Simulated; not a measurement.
# Run report: Ne³⁺, atomic calculation

The Ne³⁺ ion in the configuration [He] 2s2 2p3 (2p: 1.875 up, 1.125 down). Computed at this level: non-relativistic Kohn-Sham, LDA (Slater exchange, Perdew-Wang correlation), spin-polarised, spherical densities, point nucleus (the in-house radial solver).

**Summary**

| quantity | value |
| --- | --- |
| outcome | converged |
| total energy | −123.333277 hartree |
| kinetic energy | 122.962570 hartree |
| electron–nucleus energy | −279.869426 hartree |
| Hartree energy | 43.226980 hartree |
| exchange–correlation energy | −9.653401 hartree |
| radius at density 0.001 e/bohr³ | 2.18 bohr |
| SCF iterations | 13 |
| hardware | 1 CPU thread, shared host |

**The input**
```
Z 10
configuration [He] 2s2 2p1.875 2p1.125
relativity non-relativistic
functional lda,pw
spin polarised
nucleus point
```

Energies in input and log are in hartree, lengths in bohr.

**Log**
```
1s      1   1.0000         -33.39309443
2s      1   1.0000          -3.80567964
2p      1   1.8750          -2.99876325
1s      2   1.0000         -33.35581738
2s      2   1.0000          -3.73566718
2p      2   1.1250          -2.92230122
Etot -123.33327724362415
Ekin 122.96257034758038
Encl -279.8694264704272
Eh 43.22698008510574
Exc -9.653401205883071
err 1.818427090116635e-09
it 13
```

**Orbitals**

```tsv
orbital	occupation	energy (eV)	⟨r⟩ (bohr)	outer maximum (bohr)
1s up	1	−908.672	0.1588	0.103
1s down	1	−907.658	0.1587	0.103
2s up	1	−103.558	0.7977	0.647
2s down	1	−101.653	0.8027	0.650
2p up	1.875	−81.601	0.7508	0.556
2p down	1.125	−79.520	0.7586	0.560
```

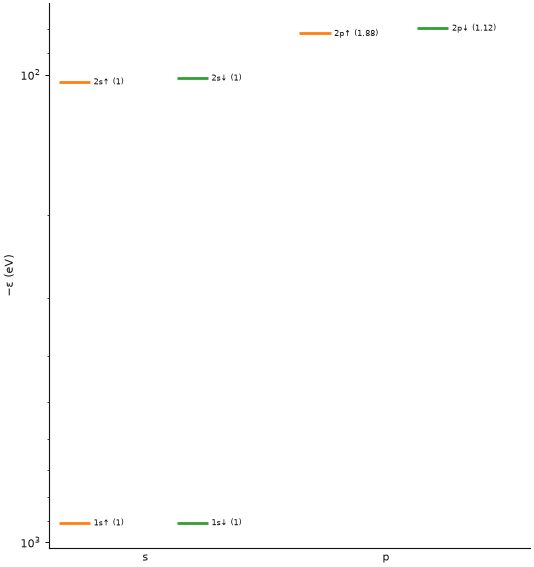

All occupied levels, on a logarithmic scale of binding energy, are drawn (occupations in brackets, up spins at the left of each column and down spins at the right). The highest occupied level is 2p down at −79.5 eV. The highest 4 occupied levels, from the top down, are 2p down (−79.5 eV), 2p up (−81.6 eV), 2s down (−101.7 eV), 2s up (−103.6 eV). The largest exchange splitting (down less up) among the shells drawn in both spins is that of 2p, 2.08 eV.

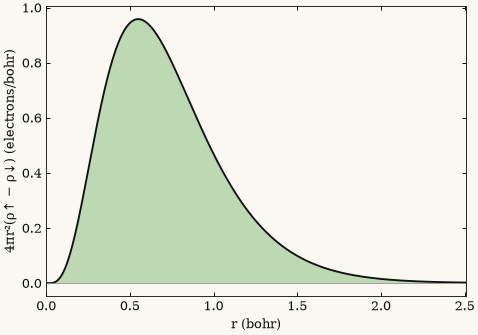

The radial spin density. The curve integrates to 0.75 unpaired electrons, held by 2p (+0.75). Its largest value, 0.958 electrons/bohr, lies near r = 0.55 bohr. Regions of the opposite sign are negligible. At the nucleus the spin density is −0.0762 bohr⁻³.

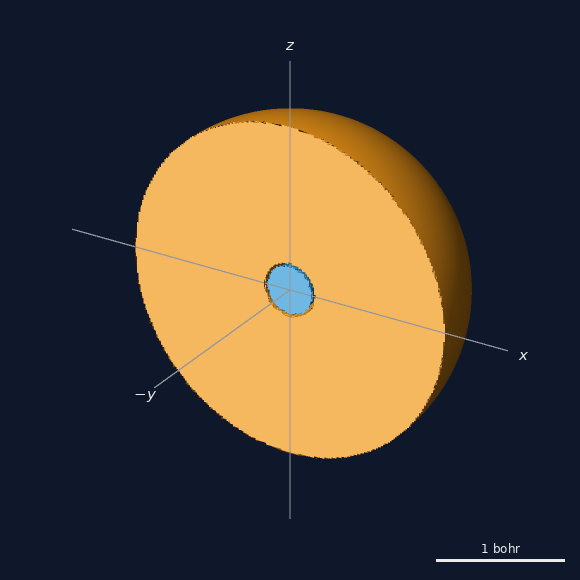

One occupied orbital of up spin is shown. The surface of constant |ψ| that holds about 95 % of the electron is drawn, orange where ψ is positive and blue where it is negative, with the half in front of the xz plane cut away and the cut face painted. The radial function comes from the spherical calculation and is multiplied by a real spherical harmonic; the overall sign is chosen so that the largest lobe of P(r) is positive. It is 2s of up spin. It has no angular node and 1 radial node, at r = 0.218 bohr. The outermost maximum of P² lies at 0.647 bohr, ⟨r⟩ = 0.798 bohr, 90 % of the charge lies within 1.25 bohr, and the eigenvalue is −103.6 eV, with 1 electron in the shell for this spin.

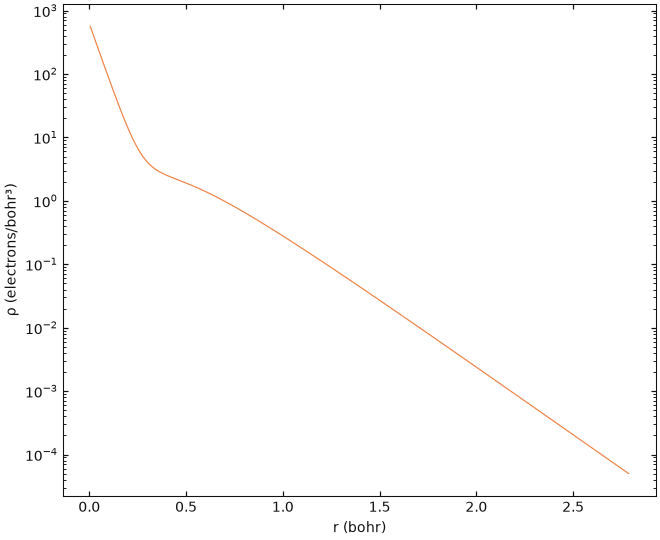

The electron density ρ(r) on a logarithmic scale. The density falls from 560 electrons/bohr³ at the inner end (r = 0.0050 bohr) to 0.001 at r = 2.18 bohr, a common measure of the size of an atom or ion. At the nucleus d ln ρ/dr is −20 per bohr, near the cusp value −2Z = −20. The steps in the slope mark the shells; the radial density has its minima at 0.32 bohr.

Timing: the run behind this took 0.09 s of wall time on one thread (processor not recorded).
